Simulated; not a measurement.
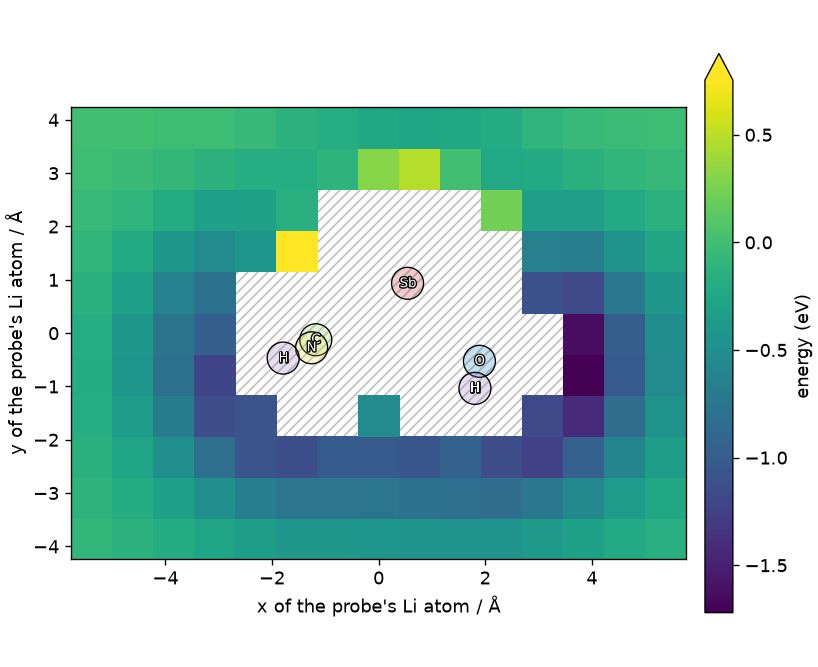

Energy landscape of CH₂NOSb (SMILES [OH][Sb]1[CH]=[N]1) with the probe Li+. 
- The probe is moved over the molecule's main plane.
- The first coordinate is: x of the probe's Li atom; the second: y of the probe's Li atom.
- Nothing is relaxed (molecule and probe rigid).
- Grid: 15 × 11 points. At 37 points there is no value (left out of the scan, as a rule where atoms come close).
- Energies are in eV, from molecule and probe far apart, each relaxed in its own basis (no counterpoise correction).
- Energies and slopes of some neighbouring points disagree (a jump in structure or state, or too coarse a mesh).
- Theory: RKS PBE0-D4/def2-SVP.

In the figure: one coloured cell a grid point, labelled circles for the molecule's atoms, projected on the plane, one colour for all values above the top of the scale, hatched blanks where no value was computed. 

> Describe this landscape.

The lowest grid point is at x of the probe's Li atom = 3.85 Å, y of the probe's Li atom = −0.77 Å [nearest 1 O at 1.97 Å], −1.72 eV from molecule and probe far apart, each relaxed in its own basis (no counterpoise correction). The highest grid point, x of the probe's Li atom = −1.54 Å, y of the probe's Li atom = 1.54 Å [nearest 1 C at 1.82 Å], lies 2.47 eV above the lowest.

The input of one point:

```yaml
crystal:
  periodic: [false, false, false]
  atoms:
    - { symbol: O, position_ang: [1.891502, -0.530438, -0.026476] }
    - { symbol: Sb, position_ang: [0.543381, 0.933227, 0.073823] }
    - { symbol: C, position_ang: [-1.178582, -0.126024, -0.637145] }
    - { symbol: "N", position_ang: [-1.256301, -0.276764, 0.589798] }
    - { symbol: H, position_ang: [1.807571, -1.037789, -0.842608] }
    - { symbol: H, position_ang: [-1.789742, -0.4696, -1.488362] }
    - { symbol: Li, position_ang: [3.85, -0.77, 0.0] }
total_charge: 1
basis:
  gaussian: { orbitals: def2-SVP }
hamiltonian:
  xc: pbe0
  dispersion: d4
output:
  forces: true
```

Time for the 128 points that were run: 8.4 min on 1 thread of Arm Neoverse V2, on a shared host.
